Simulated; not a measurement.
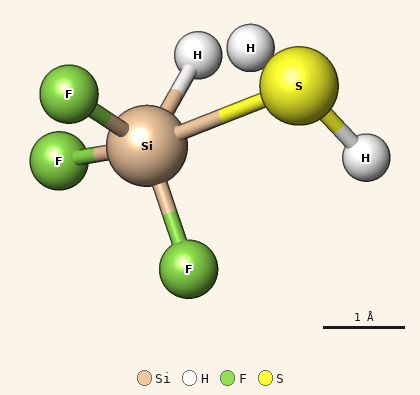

**Figure 1.** The input geometry (ball-and-stick view, seen at a tilt). Bond lengths as drawn: F–Si 1.61 to 1.63 Å, H–S 1.35 Å, H–Si 1.69 Å and S–Si 2.35 Å.

Molecular dynamics of SiH$_{3}$SF$_{3}$ (part 1 of 4)

SiH$_{3}$SF$_{3}$, computed with RKS r2SCAN-D4/def2-SVP.

It belongs to a series of runs on one base structure; here: dynamics from the highest image of the converged band.

Output
```
Engine: dft, x86_64-unknown-linux-gnu
Functional definition: r2SCAN
  parameter k0 = 0.174
  parameter k1 = 0.065
  parameter a1 = 4.9479
  exchange = r2scan_x(k0 = k0, k1 = k1, a1 = a1)
  correlation = r2scan_c
1019 factors; their error is unknown
mean field evaluation 1: about -26894.6940 eV, gradient 4.9e1 eV
mean field evaluation 2: about -26887.2235 eV, gradient 8.6e1 eV
mean field evaluation 4: about -26898.3756 eV, gradient 1.6e0 eV
mean field evaluation 8: about -26898.3831 eV, gradient 3.1e-2 eV
mean field evaluation 16: about -26898.3083 eV, gradient 1.0e-4 eV
mean field -26898.30826425 eV, -988.4945963832 hartree, gradient 2.0e-5 eV, S^2 0.000000; 0 other end points of the search recorded, 0 dependent functions left out
the calculation of the forces begins
reference -26898.30827173 eV, -988.4945966580 hartree; 30, 30 occupied and 63, 63 virtual orbitals, 1019 factors
md step     0: t =     0.00 fs  T =   100.0 K  F+E_penalty+E_count = -26898.34887798 eV  E_kin = 0.077556 eV  conserved = -26898.27132198 eV  (28 SCF iters)
these checks for a lower state are left out or cut short: starts, cluster_reference, orbital_swaps, neighbouring_geometries, increment
1019 factors; their error is unknown
mean field -26898.30685861 eV, -988.4945447266 hartree, gradient 1.2e-5 eV, S^2 0.000000; 0 other end points of the search recorded, 0 dependent functions left out
the calculation of the forces begins
reference -26898.30686608 eV, -988.4945450012 hartree; 30, 30 occupied and 63, 63 virtual orbitals, 1019 factors
md step     1: t =     0.50 fs  T =    98.2 K  F+E_penalty+E_count = -26898.34745817 eV  E_kin = 0.076149 eV  conserved = -26898.27130917 eV  (30 SCF iters)
[... from here on the SCF iterations and repeated set-up lines of each step are left out, up to the last step ...]
md step     2: t =     1.00 fs  T =    93.0 K  F+E_penalty+E_count = -26898.34340041 eV  E_kin = 0.072121 eV  conserved = -26898.27127927 eV  (32 SCF iters)
md step     3: t =     1.50 fs  T =    85.0 K  F+E_penalty+E_count = -26898.33716119 eV  E_kin = 0.065925 eV  conserved = -26898.27123623 eV  (32 SCF iters)
md step     4: t =     2.00 fs  T =    75.1 K  F+E_penalty+E_count = -26898.32940683 eV  E_kin = 0.058221 eV  conserved = -26898.27118603 eV  (31 SCF iters)
md step     5: t =     2.50 fs  T =    64.2 K  F+E_penalty+E_count = -26898.32092181 eV  E_kin = 0.049787 eV  conserved = -26898.27113478 eV  (31 SCF iters)
md step     6: t =     3.00 fs  T =    53.4 K  F+E_penalty+E_count = -26898.31250707 eV  E_kin = 0.041418 eV  conserved = -26898.27108895 eV  (30 SCF iters)
md step     7: t =     3.50 fs  T =    43.6 K  F+E_penalty+E_count = -26898.30488232 eV  E_kin = 0.033829 eV  conserved = -26898.27105294 eV  (31 SCF iters)
md step     8: t =     4.00 fs  T =    35.6 K  F+E_penalty+E_count = -26898.29861542 eV  E_kin = 0.027587 eV  conserved = -26898.27102891 eV  (30 SCF iters)
md step     9: t =     4.50 fs  T =    29.7 K  F+E_penalty+E_count = -26898.29408686 eV  E_kin = 0.023070 eV  conserved = -26898.27101647 eV  (31 SCF iters)
md step    10: t =     5.00 fs  T =    26.4 K  F+E_penalty+E_count = -26898.29149253 eV  E_kin = 0.020479 eV  conserved = -26898.27101395 eV  (31 SCF iters)
md step    11: t =     5.50 fs  T =    25.6 K  F+E_penalty+E_count = -26898.29087305 eV  E_kin = 0.019855 eV  conserved = -26898.27101792 eV  (31 SCF iters)
md step    12: t =     6.00 fs  T =    27.3 K  F+E_penalty+E_count = -26898.29216106 eV  E_kin = 0.021135 eV  conserved = -26898.27102607 eV  (31 SCF iters)
md step    13: t =     6.50 fs  T =    31.2 K  F+E_penalty+E_count = -26898.29522437 eV  E_kin = 0.024188 eV  conserved = -26898.27103594 eV  (30 SCF iters)
md step    14: t =     7.00 fs  T =    37.2 K  F+E_penalty+E_count = -26898.29990153 eV  E_kin = 0.028855 eV  conserved = -26898.27104636 eV  (30 SCF iters)
md step    15: t =     7.50 fs  T =    45.1 K  F+E_penalty+E_count = -26898.30602032 eV  E_kin = 0.034963 eV  conserved = -26898.27105709 eV  (32 SCF iters)
md step    16: t =     8.00 fs  T =    54.6 K  F+E_penalty+E_count = -26898.31340217 eV  E_kin = 0.042334 eV  conserved = -26898.27106847 eV  (32 SCF iters)
md step    17: t =     8.50 fs  T =    65.5 K  F+E_penalty+E_count = -26898.32185708 eV  E_kin = 0.050776 eV  conserved = -26898.27108083 eV  (32 SCF iters)
md step    18: t =     9.00 fs  T =    77.5 K  F+E_penalty+E_count = -26898.33117658 eV  E_kin = 0.060082 eV  conserved = -26898.27109489 eV  (29 SCF iters)
md step    19: t =     9.50 fs  T =    90.3 K  F+E_penalty+E_count = -26898.34112822 eV  E_kin = 0.070018 eV  conserved = -26898.27111026 eV  (31 SCF iters)
md step    20: t =    10.00 fs  T =   103.6 K  F+E_penalty+E_count = -26898.35146049 eV  E_kin = 0.080334 eV  conserved = -26898.27112606 eV  (31 SCF iters)
md step    21: t =    10.50 fs  T =   117.0 K  F+E_penalty+E_count = -26898.36191728 eV  E_kin = 0.090776 eV  conserved = -26898.27114078 eV  (30 SCF iters)
md step    22: t =    11.00 fs  T =   130.4 K  F+E_penalty+E_count = -26898.37226345 eV  E_kin = 0.101111 eV  conserved = -26898.27115238 eV  (31 SCF iters)
md step    23: t =    11.50 fs  T =   143.3 K  F+E_penalty+E_count = -26898.38231840 eV  E_kin = 0.111161 eV  conserved = -26898.27115776 eV  (29 SCF iters)
md step    24: t =    12.00 fs  T =   155.8 K  F+E_penalty+E_count = -26898.39199695 eV  E_kin = 0.120841 eV  conserved = -26898.27115605 eV  (30 SCF iters)
md step    25: t =    12.50 fs  T =   167.9 K  F+E_penalty+E_count = -26898.40134004 eV  E_kin = 0.130195 eV  conserved = -26898.27114534 eV  (31 SCF iters)
md step    26: t =    13.00 fs  T =   179.8 K  F+E_penalty+E_count = -26898.41053827 eV  E_kin = 0.139413 eV  conserved = -26898.27112526 eV  (31 SCF iters)
md step    27: t =    13.50 fs  T =   191.9 K  F+E_penalty+E_count = -26898.41993246 eV  E_kin = 0.148835 eV  conserved = -26898.27109789 eV  (31 SCF iters)
md step    28: t =    14.00 fs  T =   204.9 K  F+E_penalty+E_count = -26898.42998600 eV  E_kin = 0.158920 eV  conserved = -26898.27106639 eV  (31 SCF iters)
md step    29: t =    14.50 fs  T =   219.5 K  F+E_penalty+E_count = -26898.44123436 eV  E_kin = 0.170199 eV  conserved = -26898.27103528 eV  (30 SCF iters)
md step    30: t =    15.00 fs  T =   236.2 K  F+E_penalty+E_count = -26898.45421723 eV  E_kin = 0.183209 eV  conserved = -26898.27100859 eV  (30 SCF iters)
md step    31: t =    15.50 fs  T =   255.8 K  F+E_penalty+E_count = -26898.46941082 eV  E_kin = 0.198421 eV  conserved = -26898.27099002 eV  (30 SCF iters)
md step    32: t =    16.00 fs  T =   278.8 K  F+E_penalty+E_count = -26898.48717153 eV  E_kin = 0.216190 eV  conserved = -26898.27098146 eV  (29 SCF iters)
md step    33: t =    16.50 fs  T =   305.2 K  F+E_penalty+E_count = -26898.50770623 eV  E_kin = 0.236724 eV  conserved = -26898.27098256 eV  (30 SCF iters)
md step    34: t =    17.00 fs  T =   335.3 K  F+E_penalty+E_count = -26898.53107210 eV  E_kin = 0.260080 eV  conserved = -26898.27099192 eV  (30 SCF iters)
md step    35: t =    17.50 fs  T =   369.0 K  F+E_penalty+E_count = -26898.55719596 eV  E_kin = 0.286188 eV  conserved = -26898.27100782 eV  (31 SCF iters)
md step    36: t =    18.00 fs  T =   406.0 K  F+E_penalty+E_count = -26898.58589811 eV  E_kin = 0.314869 eV  conserved = -26898.27102898 eV  (31 SCF iters)
md step    37: t =    18.50 fs  T =   445.9 K  F+E_penalty+E_count = -26898.61690918 eV  E_kin = 0.345855 eV  conserved = -26898.27105442 eV  (31 SCF iters)
md step    38: t =    19.00 fs  T =   488.4 K  F+E_penalty+E_count = -26898.64988090 eV  E_kin = 0.378798 eV  conserved = -26898.27108309 eV  (30 SCF iters)
md step    39: t =    19.50 fs  T =   532.9 K  F+E_penalty+E_count = -26898.68439996 eV  E_kin = 0.413287 eV  conserved = -26898.27111322 eV  (30 SCF iters)
md step    40: t =    20.00 fs  T =   578.8 K  F+E_penalty+E_count = -26898.72001662 eV  E_kin = 0.448875 eV  conserved = -26898.27114178 eV  (31 SCF iters)
md step    41: t =    20.50 fs  T =   625.5 K  F+E_penalty+E_count = -26898.75629091 eV  E_kin = 0.485125 eV  conserved = -26898.27116615 eV  (30 SCF iters)
md step    42: t =    21.00 fs  T =   672.6 K  F+E_penalty+E_count = -26898.79283721 eV  E_kin = 0.521652 eV  conserved = -26898.27118538 eV  (30 SCF iters)
md step    43: t =    21.50 fs  T =   719.7 K  F+E_penalty+E_count = -26898.82934266 eV  E_kin = 0.558141 eV  conserved = -26898.27120125 eV  (31 SCF iters)
md step    44: t =    22.00 fs  T =   766.3 K  F+E_penalty+E_count = -26898.86555019 eV  E_kin = 0.594335 eV  conserved = -26898.27121508 eV  (29 SCF iters)
md step    45: t =    22.50 fs  T =   812.3 K  F+E_penalty+E_count = -26898.90123387 eV  E_kin = 0.630007 eV  conserved = -26898.27122666 eV  (31 SCF iters)
md step    46: t =    23.00 fs  T =   857.4 K  F+E_penalty+E_count = -26898.93618447 eV  E_kin = 0.664948 eV  conserved = -26898.27123661 eV  (29 SCF iters)
md step    47: t =    23.50 fs  T =   901.2 K  F+E_penalty+E_count = -26898.97019491 eV  E_kin = 0.698948 eV  conserved = -26898.27124682 eV  (31 SCF iters, 3 dispersion substeps)
md step    48: t =    24.00 fs  T =   943.6 K  F+E_penalty+E_count = -26899.00305365 eV  E_kin = 0.731797 eV  conserved = -26898.27125625 eV  (29 SCF iters, 3 dispersion substeps)
md step    49: t =    24.50 fs  T =   984.2 K  F+E_penalty+E_count = -26899.03456056 eV  E_kin = 0.763300 eV  conserved = -26898.27126106 eV  (30 SCF iters, 3 dispersion substeps)
md step    50: t =    25.00 fs  T =  1022.9 K  F+E_penalty+E_count = -26899.06458429 eV  E_kin = 0.793328 eV  conserved = -26898.27125632 eV  (30 SCF iters, 3 dispersion substeps)
md step    51: t =    25.50 fs  T =  1059.7 K  F+E_penalty+E_count = -26899.09313721 eV  E_kin = 0.821899 eV  conserved = -26898.27123867 eV  (30 SCF iters, 3 dispersion substeps)
md step    52: t =    26.00 fs  T =  1095.0 K  F+E_penalty+E_count = -26899.12042144 eV  E_kin = 0.849210 eV  conserved = -26898.27121103 eV  (31 SCF iters, 3 dispersion substeps)
md step    53: t =    26.50 fs  T =  1129.0 K  F+E_penalty+E_count = -26899.14678821 eV  E_kin = 0.875605 eV  conserved = -26898.27118286 eV  (30 SCF iters, 3 dispersion substeps)
md step    54: t =    27.00 fs  T =  1162.3 K  F+E_penalty+E_count = -26899.17261422 eV  E_kin = 0.901452 eV  conserved = -26898.27116180 eV  (31 SCF iters, 3 dispersion substeps)
md step    55: t =    27.50 fs  T =  1195.3 K  F+E_penalty+E_count = -26899.19817876 eV  E_kin = 0.927025 eV  conserved = -26898.27115333 eV  (30 SCF iters, 3 dispersion substeps)
md step    56: t =    28.00 fs  T =  1228.1 K  F+E_penalty+E_count = -26899.22358701 eV  E_kin = 0.952430 eV  conserved = -26898.27115746 eV  (31 SCF iters, 3 dispersion substeps)
md step    57: t =    28.50 fs  T =  1260.5 K  F+E_penalty+E_count = -26899.24877752 eV  E_kin = 0.977610 eV  conserved = -26898.27116741 eV  (31 SCF iters, 3 dispersion substeps)
md step    58: t =    29.00 fs  T =  1292.5 K  F+E_penalty+E_count = -26899.27361593 eV  E_kin = 1.002440 eV  conserved = -26898.27117573 eV  (30 SCF iters, 3 dispersion substeps)
md step    59: t =    29.50 fs  T =  1324.0 K  F+E_penalty+E_count = -26899.29799693 eV  E_kin = 1.026819 eV  conserved = -26898.27117795 eV  (30 SCF iters, 3 dispersion substeps)
md step    60: t =    30.00 fs  T =  1354.8 K  F+E_penalty+E_count = -26899.32189571 eV  E_kin = 1.050718 eV  conserved = -26898.27117767 eV  (30 SCF iters, 3 dispersion substeps)
md step    61: t =    30.50 fs  T =  1385.0 K  F+E_penalty+E_count = -26899.34532903 eV  E_kin = 1.074149 eV  conserved = -26898.27117997 eV  (29 SCF iters, 3 dispersion substeps)
md step    62: t =    31.00 fs  T =  1414.6 K  F+E_penalty+E_count = -26899.36828769 eV  E_kin = 1.097109 eV  conserved = -26898.27117915 eV  (30 SCF iters, 3 dispersion substeps)
md step    63: t =    31.50 fs  T =  1443.6 K  F+E_penalty+E_count = -26899.39077113 eV  E_kin = 1.119593 eV  conserved = -26898.27117808 eV  (29 SCF iters, 3 dispersion substeps)
md step    64: t =    32.00 fs  T =  1471.9 K  F+E_penalty+E_count = -26899.41275650 eV  E_kin = 1.141576 eV  conserved = -26898.27118092 eV  (30 SCF iters, 3 dispersion substeps)
md step    65: t =    32.50 fs  T =  1499.5 K  F+E_penalty+E_count = -26899.43416433 eV  E_kin = 1.162985 eV  conserved = -26898.27117934 eV  (29 SCF iters, 3 dispersion substeps)
md step    66: t =    33.00 fs  T =  1526.4 K  F+E_penalty+E_count = -26899.45498664 eV  E_kin = 1.183820 eV  conserved = -26898.27116708 eV  (29 SCF iters, 3 dispersion substeps)
md step    67: t =    33.50 fs  T =  1552.6 K  F+E_penalty+E_count = -26899.47532006 eV  E_kin = 1.204159 eV  conserved = -26898.27116115 eV  (29 SCF iters, 3 dispersion substeps)
md step    68: t =    34.00 fs  T =  1578.3 K  F+E_penalty+E_count = -26899.49524484 eV  E_kin = 1.224097 eV  conserved = -26898.27114810 eV  (28 SCF iters, 3 dispersion substeps)
md step    69: t =    34.50 fs  T =  1603.7 K  F+E_penalty+E_count = -26899.51488268 eV  E_kin = 1.243735 eV  conserved = -26898.27114806 eV  (28 SCF iters, 3 dispersion substeps)
md step    70: t =    35.00 fs  T =  1628.6 K  F+E_penalty+E_count = -26899.53422521 eV  E_kin = 1.263066 eV  conserved = -26898.27115964 eV  (29 SCF iters, 3 dispersion substeps)
md step    71: t =    35.50 fs  T =  1652.9 K  F+E_penalty+E_count = -26899.55309905 eV  E_kin = 1.281919 eV  conserved = -26898.27117955 eV  (29 SCF iters, 3 dispersion substeps)
md step    72: t =    36.00 fs  T =  1676.3 K  F+E_penalty+E_count = -26899.57123336 eV  E_kin = 1.300034 eV  conserved = -26898.27119978 eV  (29 SCF iters, 3 dispersion substeps)
md step    73: t =    36.50 fs  T =  1698.3 K  F+E_penalty+E_count = -26899.58836864 eV  E_kin = 1.317156 eV  conserved = -26898.27121260 eV  (30 SCF iters, 3 dispersion substeps)
md step    74: t =    37.00 fs  T =  1719.0 K  F+E_penalty+E_count = -26899.60437341 eV  E_kin = 1.333158 eV  conserved = -26898.27121501 eV  (30 SCF iters, 3 dispersion substeps)
md step    75: t =    37.50 fs  T =  1738.2 K  F+E_penalty+E_count = -26899.61928451 eV  E_kin = 1.348078 eV  conserved = -26898.27120627 eV  (29 SCF iters, 3 dispersion substeps)
md step    76: t =    38.00 fs  T =  1756.3 K  F+E_penalty+E_count = -26899.63329217 eV  E_kin = 1.362099 eV  conserved = -26898.27119352 eV  (31 SCF iters, 3 dispersion substeps)
md step    77: t =    38.50 fs  T =  1773.5 K  F+E_penalty+E_count = -26899.64664674 eV  E_kin = 1.375467 eV  conserved = -26898.27118019 eV  (29 SCF iters, 3 dispersion substeps)
md step    78: t =    39.00 fs  T =  1790.2 K  F+E_penalty+E_count = -26899.65956961 eV  E_kin = 1.388396 eV  conserved = -26898.27117334 eV  (31 SCF iters, 3 dispersion substeps)
md step    79: t =    39.50 fs  T =  1806.4 K  F+E_penalty+E_count = -26899.67216854 eV  E_kin = 1.400998 eV  conserved = -26898.27117047 eV  (29 SCF iters, 3 dispersion substeps)
md step    80: t =    40.00 fs  T =  1822.3 K  F+E_penalty+E_count = -26899.68444667 eV  E_kin = 1.413275 eV  conserved = -26898.27117185 eV  (30 SCF iters, 3 dispersion substeps)
md step    81: t =    40.50 fs  T =  1837.6 K  F+E_penalty+E_count = -26899.69633016 eV  E_kin = 1.425157 eV  conserved = -26898.27117320 eV  (31 SCF iters, 3 dispersion substeps)
md step    82: t =    41.00 fs  T =  1852.3 K  F+E_penalty+E_count = -26899.70773164 eV  E_kin = 1.436559 eV  conserved = -26898.27117295 eV  (30 SCF iters, 3 dispersion substeps)
md step    83: t =    41.50 fs  T =  1866.3 K  F+E_penalty+E_count = -26899.71858522 eV  E_kin = 1.447412 eV  conserved = -26898.27117331 eV  (30 SCF iters, 3 dispersion substeps)
md step    84: t =    42.00 fs  T =  1879.5 K  F+E_penalty+E_count = -26899.72883149 eV  E_kin = 1.457655 eV  conserved = -26898.27117609 eV  (30 SCF iters, 3 dispersion substeps)
md step    85: t =    42.50 fs  T =  1891.8 K  F+E_penalty+E_count = -26899.73839178 eV  E_kin = 1.467208 eV  conserved = -26898.27118347 eV  (30 SCF iters, 3 dispersion substeps)
md step    86: t =    43.00 fs  T =  1903.1 K  F+E_penalty+E_count = -26899.74715168 eV  E_kin = 1.475958 eV  conserved = -26898.27119327 eV  (30 SCF iters, 3 dispersion substeps)
md step    87: t =    43.50 fs  T =  1913.2 K  F+E_penalty+E_count = -26899.75500046 eV  E_kin = 1.483802 eV  conserved = -26898.27119811 eV  (30 SCF iters, 3 dispersion substeps)
md step    88: t =    44.00 fs  T =  1922.1 K  F+E_penalty+E_count = -26899.76192529 eV  E_kin = 1.490732 eV  conserved = -26898.27119337 eV  (30 SCF iters, 3 dispersion substeps)
md step    89: t =    44.50 fs  T =  1930.1 K  F+E_penalty+E_count = -26899.76808012 eV  E_kin = 1.496903 eV  conserved = -26898.27117757 eV  (30 SCF iters, 3 dispersion substeps)
md step    90: t =    45.00 fs  T =  1937.5 K  F+E_penalty+E_count = -26899.77379208 eV  E_kin = 1.502638 eV  conserved = -26898.27115452 eV  (30 SCF iters, 3 dispersion substeps)
md step    91: t =    45.50 fs  T =  1944.9 K  F+E_penalty+E_count = -26899.77948949 eV  E_kin = 1.508358 eV  conserved = -26898.27113171 eV  (30 SCF iters, 3 dispersion substeps)
md step    92: t =    46.00 fs  T =  1952.7 K  F+E_penalty+E_count = -26899.78557544 eV  E_kin = 1.514459 eV  conserved = -26898.27111643 eV  (29 SCF iters, 3 dispersion substeps)
md step    93: t =    46.50 fs  T =  1961.4 K  F+E_penalty+E_count = -26899.79230644 eV  E_kin = 1.521193 eV  conserved = -26898.27111326 eV  (29 SCF iters, 3 dispersion substeps)
md step    94: t =    47.00 fs  T =  1971.0 K  F+E_penalty+E_count = -26899.79972395 eV  E_kin = 1.528604 eV  conserved = -26898.27111973 eV  (29 SCF iters, 3 dispersion substeps)
md step    95: t =    47.50 fs  T =  1981.2 K  F+E_penalty+E_count = -26899.80768357 eV  E_kin = 1.536552 eV  conserved = -26898.27113110 eV  (29 SCF iters, 3 dispersion substeps)
md step    96: t =    48.00 fs  T =  1991.9 K  F+E_penalty+E_count = -26899.81594600 eV  E_kin = 1.544806 eV  conserved = -26898.27114045 eV  (30 SCF iters, 3 dispersion substeps)
md step    97: t =    48.50 fs  T =  2002.6 K  F+E_penalty+E_count = -26899.82429076 eV  E_kin = 1.553148 eV  conserved = -26898.27114288 eV  (29 SCF iters, 3 dispersion substeps)
md step    98: t =    49.00 fs  T =  2013.3 K  F+E_penalty+E_count = -26899.83260298 eV  E_kin = 1.561465 eV  conserved = -26898.27113803 eV  (29 SCF iters, 3 dispersion substeps)
md step    99: t =    49.50 fs  T =  2024.0 K  F+E_penalty+E_count = -26899.84088705 eV  E_kin = 1.569757 eV  conserved = -26898.27113041 eV  (29 SCF iters, 3 dispersion substeps)
md step   100: t =    50.00 fs  T =  2034.8 K  F+E_penalty+E_count = -26899.84921525 eV  E_kin = 1.578090 eV  conserved = -26898.27112498 eV  (28 SCF iters, 3 dispersion substeps)
md step   101: t =    50.50 fs  T =  2045.7 K  F+E_penalty+E_count = -26899.85767220 eV  E_kin = 1.586551 eV  conserved = -26898.27112143 eV  (29 SCF iters, 3 dispersion substeps)
md step   102: t =    51.00 fs  T =  2056.9 K  F+E_penalty+E_count = -26899.86634266 eV  E_kin = 1.595223 eV  conserved = -26898.27111979 eV  (29 SCF iters, 3 dispersion substeps)
md step   103: t =    51.50 fs  T =  2068.5 K  F+E_penalty+E_count = -26899.87532533 eV  E_kin = 1.604211 eV  conserved = -26898.27111459 eV  (29 SCF iters, 3 dispersion substeps)
md step   104: t =    52.00 fs  T =  2080.7 K  F+E_penalty+E_count = -26899.88477756 eV  E_kin = 1.613671 eV  conserved = -26898.27110657 eV  (28 SCF iters, 3 dispersion substeps)
md step   105: t =    52.50 fs  T =  2093.7 K  F+E_penalty+E_count = -26899.89490578 eV  E_kin = 1.623807 eV  conserved = -26898.27109872 eV  (28 SCF iters, 3 dispersion substeps)
md step   106: t =    53.00 fs  T =  2107.9 K  F+E_penalty+E_count = -26899.90590438 eV  E_kin = 1.634808 eV  conserved = -26898.27109636 eV  (29 SCF iters, 3 dispersion substeps)
md step   107: t =    53.50 fs  T =  2123.3 K  F+E_penalty+E_count = -26899.91785943 eV  E_kin = 1.646755 eV  conserved = -26898.27110422 eV  (29 SCF iters, 3 dispersion substeps)
md step   108: t =    54.00 fs  T =  2139.8 K  F+E_penalty+E_count = -26899.93067277 eV  E_kin = 1.659550 eV  conserved = -26898.27112315 eV  (28 SCF iters, 3 dispersion substeps)
md step   109: t =    54.50 fs  T =  2157.0 K  F+E_penalty+E_count = -26899.94404715 eV  E_kin = 1.672899 eV  conserved = -26898.27114784 eV  (29 SCF iters, 3 dispersion substeps)
md step   110: t =    55.00 fs  T =  2174.4 K  F+E_penalty+E_count = -26899.95755701 eV  E_kin = 1.686384 eV  conserved = -26898.27117287 eV  (29 SCF iters, 3 dispersion substeps)
```

The r2SCAN-D4/def2-SVP dynamics run behind this (8 atoms in its input) took 8.3 min of wall time on 2 threads of Intel Xeon Platinum 8259CL (Skylake/Cascade Lake), with a peak memory of 0.18 GiB. Launch command: `dft run input.yaml --threads 2 --pin off --max-ram 3072MiB --backend cpu --events-out ev --progress --plain --runs-dir out`. The host was shared, and the program was a development build.
